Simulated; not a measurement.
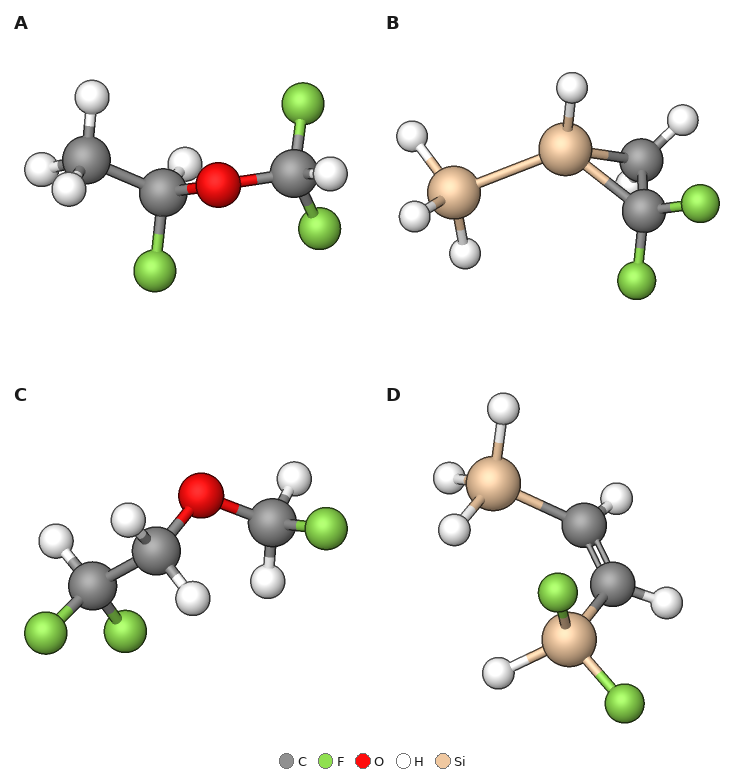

The picture comes from a calculation with the program.

```xyz
12
charge 0, multiplicity 1
C    -1.1124    0.6816   -1.1796
C    -0.5498   -0.2465   -0.1464
F    -1.5575   -0.6907    0.6703
O     0.3720    0.4654    0.6412
C     1.4226   -0.2311    1.1380
F     2.2265   -0.6768    0.1404
F     1.0316   -1.3270    1.8178
H    -1.8884    0.1700   -1.7491
H    -1.5434    1.5552   -0.6887
H    -0.3231    1.0052   -1.8587
H    -0.0735   -1.1309   -0.5786
H     1.9955    0.4257    1.7936
```

Which picture belongs to the input above?

Answer. A. The file holds C3H5F3O, `C[C@H](F)OC(F)F`.

Run times: 4 timed runs behind this took 2.5 to 27 s of wall time each, on one NVIDIA H100 GPU, with 2 threads of AMD EPYC 7R13. Shared hosts and GPUs; development build.
